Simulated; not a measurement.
# HF on a two-dimensional sheet of Si of the honeycomb type: a line through a two-coordinate scan, part 2 of 2

Aim: follow the energy of HF on a two-dimensional sheet of Si of the honeycomb type (8 atoms of substrate and one adsorbate in a 2 × 2 cell) along one coordinate, height of the HF axis above the plane of Si1, with the other held at distance F9-H10 = 1.099 Å.

DFT PBE+D3(BJ), scalar-relativistic, plane waves, PAW. Earlier steps stand in the parts before.

## Step 6: Point (1.099 Å, 1.76 Å)

Contents of input.yaml:

```yaml
crystal:
  lattice:
    - [7.6950509495, 0.0, 0.0]
    - [-3.8475254748, 6.6641096057, 0.0]
    - [0.0, 0.0, 18.4707979143]
  atoms:
    - { symbol: Si, position: [0.1666666667, 0.3333333333, 0.2420468209] }
    - { symbol: Si, position: [0.1666666667, 0.8333333333, 0.2420468209] }
    - { symbol: Si, position: [0.6666666667, 0.3333333333, 0.2420468209] }
    - { symbol: Si, position: [0.6666666667, 0.8333333333, 0.2420468209] }
    - { symbol: Si, position: [0.3333333333, 0.1666666667, 0.2165580512] }
    - { symbol: Si, position: [0.3333333333, 0.6666666667, 0.2165580512] }
    - { symbol: Si, position: [0.8333333333, 0.1666666667, 0.2165580512] }
    - { symbol: Si, position: [0.8333333333, 0.6666666667, 0.2165580512] }
    - { symbol: F, position: [0.4285904663, 0.5, 0.3373323634] }
    - { symbol: H, position: [0.5714095337, 0.5, 0.3373323634] }
basis:
  ecutwfc: 420
kpoints:
  mp_grid: { grid: [6, 6, 1] }
hamiltonian:
  xc: pbe
  pseudopotentials: { kind: paw, paw: { folder: soft_1 } }
  dispersion: d3bj
scf:
  occupations: { method: gaussian, width: 0.1 }
output:
  forces: true
  eigenvalues: true
efield:
  axis: 3
  dipole_correction: true
  ramp_width: 0.04
```

Run with:

```
$ dft run input.yaml --threads 1 --pin off --max-ram 3072MiB --backend cpu --events-out ev --progress --plain --runs-dir out
```

The log of the run (excerpt; [...] marks lines left out):

```text
Warning: RAYON_NUM_THREADS=1 ignored (pool sized by the plan → 1); use --threads N
[...]
Pseudopotentials: kind: paw
Pseudopotential: Si, paw, valence charge 4, recommended cutoff 420 eV (normal), <dir>
Pseudopotential: F, paw, valence charge 7, recommended cutoff 420 eV (normal), <dir>
Pseudopotential: H, paw, valence charge 1, recommended cutoff 420 eV (normal), <dir>
Functional definition: PBE
[...]
Crystal: 10 atoms, lattice volume = 947.195 Å³
Basis set: ecut = 420 eV, 18439 PW (Γ), exchange–correlation on 108×108×250 points (8 copies of the dense FFT grid, shifted against one another)
Bands: 30, of which v1, the nominal top of the filled ones, is band 20 counted from 1 (19 counted from 0)
Symmetry: 1 space group operations
Space group: P1 (ITA 1), of the structure as read, at distance tolerance 9.8e-5 Å
k-points: 20 of 36 (time reversal used)
[...]
SCF converged after 9 iterations
Free energy (F): -5906.439868 eV
[...]
E sigma→0 (E₀):  -5906.436790 eV
Entropy (-TS):   -0.006157 eV (-0.616 meV/atom)
Fermi energy:    -2.545523 eV
Dipole field:    D = 0.001668 V/Å  (p = 0.008731 e·Å, saw-weighted, corrected)
Work function:   Φ+ = 4.5206 eV   Φ− = 4.5514 eV
Levels:          The Fermi level and band energies are counted from a zero that moves with the ramp; work functions are not
[...]
--- Forces (eV/Å), atoms counted from 1 ---
  atom   1  Si    -0.25633937    -0.18860383    -0.27550764
  atom   2  Si     0.10838458     0.04679025    -0.09557847
  atom   3  Si     0.00626100     0.00529002     0.08221820
  atom   4  Si    -0.04134824     0.24106962    -0.12459716
  atom   5  Si    -0.02044690    -0.22038099    -0.11273541
  atom   6  Si    -0.27712959     0.18883765    -0.21110244
  atom   7  Si     0.13295607    -0.03829581    -0.09298337
  atom   8  Si    -0.00768535     0.01375970    -0.03293633
[...]
--- Band table (eV; the first three rows and the last of 20) ---
[...]
```

Run time: 99 s. Hardware: 1 thread of Arm Neoverse N1, shared host; peak memory 0.94 GiB.

From the log: work function 4.52 eV (top face), 4.55 eV (bottom face); gap on the mesh 0.03 eV, too small against the smearing to count; dipole along +c 0.009 e·Å per cell.

## Step 7: Point (1.099 Å, 2.08 Å)

input.yaml: that of step 6 with these lines changed.

```diff
@@ -14,4 +14,4 @@
     - { symbol: Si, position: [0.8333333333, 0.6666666667, 0.2165580512] }
-    - { symbol: F, position: [0.4285904663, 0.5, 0.3373323634] }
-    - { symbol: H, position: [0.5714095337, 0.5, 0.3373323634] }
+    - { symbol: F, position: [0.4285904663, 0.5, 0.3546570075] }
+    - { symbol: H, position: [0.5714095337, 0.5, 0.3546570075] }
 basis:
```

Run with:

```
$ dft run input.yaml --threads 1 --pin off --max-ram 3072MiB --backend cpu --events-out ev --progress --plain --runs-dir out
```

The log of the run (excerpt; [...] marks lines left out):

```text
[...]
SCF converged after 9 iterations
Free energy (F): -5906.629994 eV
[...]
E sigma→0 (E₀):  -5906.626889 eV
Entropy (-TS):   -0.006211 eV (-0.621 meV/atom)
Fermi energy:    -2.590406 eV
Dipole field:    D = -0.000569 V/Å  (p = -0.002979 e·Å, saw-weighted, corrected)
Work function:   Φ+ = 4.5873 eV   Φ− = 4.5767 eV
Levels:          The Fermi level and band energies are counted from a zero that moves with the ramp; work functions are not
[...]
--- Forces (eV/Å), atoms counted from 1 ---
  atom   1  Si    -0.11921883    -0.07859699    -0.13025283
  atom   2  Si     0.07812488     0.03059253    -0.04874012
  atom   3  Si    -0.01759640     0.01189661     0.07685060
  atom   4  Si    -0.03764882     0.11287036    -0.05731937
  atom   5  Si    -0.02806625    -0.11008833    -0.05357938
  atom   6  Si    -0.14093143     0.08388828    -0.10531338
  atom   7  Si     0.10620167    -0.02427756    -0.05099726
  atom   8  Si    -0.01809916     0.00595176    -0.00341618
[...]
--- Band table (eV; the first three rows and the last of 20) ---
[...]
```

It took 1.7 min on 1 thread of Arm Neoverse N1, shared host; peak memory 0.94 GiB.

Read from this run: work function 4.59 eV; gap on the mesh 19 meV, too small against the smearing to count.

## Step 8: Point (1.099 Å, 2.60 Å)

input.yaml: that of step 7 with these lines changed.

```diff
@@ -14,4 +14,4 @@
     - { symbol: Si, position: [0.8333333333, 0.6666666667, 0.2165580512] }
-    - { symbol: F, position: [0.4285904663, 0.5, 0.3546570075] }
-    - { symbol: H, position: [0.5714095337, 0.5, 0.3546570075] }
+    - { symbol: F, position: [0.4285904663, 0.5, 0.3828095541] }
+    - { symbol: H, position: [0.5714095337, 0.5, 0.3828095541] }
 basis:
```

Run with:

```
$ dft run input.yaml --threads 1 --pin off --max-ram 3072MiB --backend cpu --events-out ev --progress --plain --runs-dir out
```

The log of the run (excerpt; [...] marks lines left out):

```text
[...]
SCF converged after 9 iterations
Free energy (F): -5906.713171 eV
[...]
E sigma→0 (E₀):  -5906.710045 eV
Entropy (-TS):   -0.006251 eV (-0.625 meV/atom)
Fermi energy:    -2.620302 eV
Dipole field:    D = -0.002396 V/Å  (p = -0.012542 e·Å, saw-weighted, corrected)
Work function:   Φ+ = 4.6339 eV   Φ− = 4.5897 eV
Levels:          The Fermi level and band energies are counted from a zero that moves with the ramp; work functions are not
[...]
--- Forces (eV/Å), atoms counted from 1 ---
  atom   1  Si    -0.02556959    -0.00773508    -0.01841306
  atom   2  Si     0.04261944     0.01475803    -0.01195755
  atom   3  Si    -0.02182532     0.00536243     0.05248247
  atom   4  Si    -0.02863712     0.02337302    -0.00042652
  atom   5  Si    -0.02682599    -0.03175002    -0.00858947
  atom   6  Si    -0.04180196     0.01360177    -0.02443925
  atom   7  Si     0.06170516    -0.01187218    -0.01485748
  atom   8  Si    -0.01568730     0.00543433     0.01211572
[...]
--- Band table (eV; the first three rows and the last of 20) ---
[...]
```

It took 1.8 min on 1 thread of Arm Neoverse N1, shared host; peak memory 0.94 GiB.

From the log: work function 4.63 eV (top face), 4.59 eV (bottom face); gap on the mesh 11 meV, too small against the smearing to count; dipole along +c -0.013 e·Å per cell.

## Step 9: The run at (1.099 Å, 3.00 Å)

input.yaml: that of step 8 with these lines changed.

```diff
@@ -14,4 +14,4 @@
     - { symbol: Si, position: [0.8333333333, 0.6666666667, 0.2165580512] }
-    - { symbol: F, position: [0.4285904663, 0.5, 0.3828095541] }
-    - { symbol: H, position: [0.5714095337, 0.5, 0.3828095541] }
+    - { symbol: F, position: [0.4285904663, 0.5, 0.4044653593] }
+    - { symbol: H, position: [0.5714095337, 0.5, 0.4044653593] }
 basis:
```

Run with:

```
$ dft run input.yaml --threads 1 --pin off --max-ram 3072MiB --backend cpu --events-out ev --progress --plain --runs-dir out
```

The log of the run (excerpt; [...] marks lines left out):

```text
[...]
SCF converged after 9 iterations
Free energy (F): -5906.699536 eV
[...]
E sigma→0 (E₀):  -5906.696405 eV
Entropy (-TS):   -0.006263 eV (-0.626 meV/atom)
Fermi energy:    -2.621832 eV
Dipole field:    D = -0.002447 V/Å  (p = -0.012811 e·Å, saw-weighted, corrected)
Work function:   Φ+ = 4.6353 eV   Φ− = 4.5902 eV
Levels:          The Fermi level and band energies are counted from a zero that moves with the ramp; work functions are not
[...]
--- Forces (eV/Å), atoms counted from 1 ---
  atom   1  Si    -0.00272665     0.00648213     0.01240609
  atom   2  Si     0.02589626     0.00809135    -0.00227182
  atom   3  Si    -0.01593159     0.00091750     0.03487091
  atom   4  Si    -0.02064826     0.00267137     0.01412907
  atom   5  Si    -0.02091042    -0.01147517     0.00231193
  atom   6  Si    -0.01551431    -0.00137560    -0.00298331
  atom   7  Si     0.03816853    -0.00641160    -0.00525091
  atom   8  Si    -0.00992312     0.00581808     0.01114713
[...]
--- Band table (eV; the first three rows and the last of 20) ---
[...]
```

It took 1.7 min on 1 thread of Arm Neoverse N1, shared host; peak memory 0.94 GiB.

This gives work function 4.64 eV (top face), 4.59 eV (bottom face); gap on the mesh 6 meV, too small against the smearing to count; dipole along +c -0.013 e·Å per cell.

## Step 10: Point (1.099 Å, 3.60 Å)

input.yaml: that of step 9 with these lines changed.

```diff
@@ -14,4 +14,4 @@
     - { symbol: Si, position: [0.8333333333, 0.6666666667, 0.2165580512] }
-    - { symbol: F, position: [0.4285904663, 0.5, 0.4044653593] }
-    - { symbol: H, position: [0.5714095337, 0.5, 0.4044653593] }
+    - { symbol: F, position: [0.4285904663, 0.5, 0.4369490669] }
+    - { symbol: H, position: [0.5714095337, 0.5, 0.4369490669] }
 basis:
```

Run with:

```
$ dft run input.yaml --threads 1 --pin off --max-ram 3072MiB --backend cpu --events-out ev --progress --plain --runs-dir out
```

The log of the run (excerpt; [...] marks lines left out):

```text
Warning: RAYON_NUM_THREADS=1 ignored (pool sized by the plan → 1); use --threads N
[...]
[... 5 set-up lines as earlier in the session ...]
[...]
Crystal: 10 atoms, lattice volume = 947.195 Å³
Basis set: ecut = 420 eV, 18439 PW (Γ), exchange–correlation on 108×108×250 points (8 copies of the dense FFT grid, shifted against one another)
Bands: 30, of which v1, the nominal top of the filled ones, is band 20 counted from 1 (19 counted from 0)
[... 2 set-up lines as earlier in the session ...]
k-points: 20 of 36 (time reversal used)
[...]
SCF converged after 9 iterations
Free energy (F): -5906.657282 eV
[...]
E sigma→0 (E₀):  -5906.654148 eV
Entropy (-TS):   -0.006268 eV (-0.627 meV/atom)
Fermi energy:    -2.614167 eV
Dipole field:    D = -0.001632 V/Å  (p = -0.008545 e·Å, saw-weighted, corrected)
Work function:   Φ+ = 4.6196 eV   Φ− = 4.5894 eV
Levels:          The Fermi level and band energies are counted from a zero that moves with the ramp; work functions are not
[...]
--- Forces (eV/Å), atoms counted from 1 ---
  atom   1  Si     0.00378152     0.00734990     0.01924124
  atom   2  Si     0.01234687     0.00322181     0.00184335
  atom   3  Si    -0.00783494    -0.00158021     0.01712949
  atom   4  Si    -0.01131532    -0.00299821     0.01508042
  atom   5  Si    -0.01240704    -0.00246844     0.00423652
  atom   6  Si    -0.00360131    -0.00463940     0.00368856
  atom   7  Si     0.01830526    -0.00231238    -0.00166594
  atom   8  Si    -0.00402735     0.00479444     0.00555153
[...]
--- Band table (eV; the first three rows and the last of 20) ---
[...]
```

Wall time 1.7 min (1 thread of Arm Neoverse N1, shared host); peak memory 0.94 GiB.

From the log: work function 4.62 eV (top face), 4.59 eV (bottom face); gap on the mesh 2 meV, too small against the smearing to count; dipole along +c -0.009 e·Å per cell.

## Step 11: The line in numbers

What follows sums up all 2 parts.

| height of the HF axis above the plane of Si1 (Å) | step | energy (eV) | slope (eV per Å) | band gap on the k-mesh (eV) | dipole moment (e·Å) |
| --- | --- | --- | --- | --- | --- |
| 0.80 | 3 | 2.42 | −3.85 | 0.080 | 0.049 |
| 1.12 | 4 | 1.37 | −2.68 | 0.042 | 0.038 |
| 1.44 | 5 | 0.68 | −1.70 | 0.033 | 0.023 |
| 1.76 | 6 | 0.27 | −0.86 | 0.027 | 0.009 |
| 2.08 | 7 | 0.08 | −0.37 | 0.019 | −0.003 |
| 2.60 | 8 | 0.00 | −0.01 | 0.011 | −0.013 |
| 3.00 | 9 | 0.014 | 0.06 | 0.006 | −0.013 |
| 3.60 | 10 | 0.06 | 0.07 | 0.002 | −0.009 |

Energies count from the lowest point of the line. Slopes come from the forces (and the stress, where the cell changes), not from differences of energies.

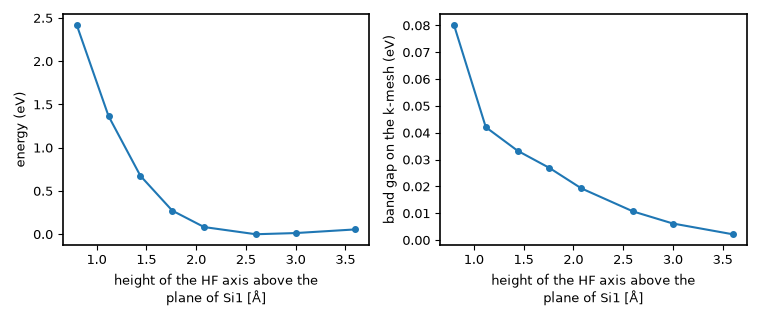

Energy and band gap on the k-mesh along the line.

Along the line the energy is lowest at 2.60 Å. The highest point computed, at 0.80 Å, lies 2.42 eV above the lowest. This is one cut through a surface in two coordinates; the map's lowest point lies off it. The runs have no spin polarisation; an open-shell atom or a torn bond's fragment regains its moment more than about 2.3 Å from its partners, so points where that holds lie too high, by up to some tenths of an eV; an intact closed-shell molecule is not affected. Spin polarisation is off in the runs that give these values; a magnetic solution could lie lower.
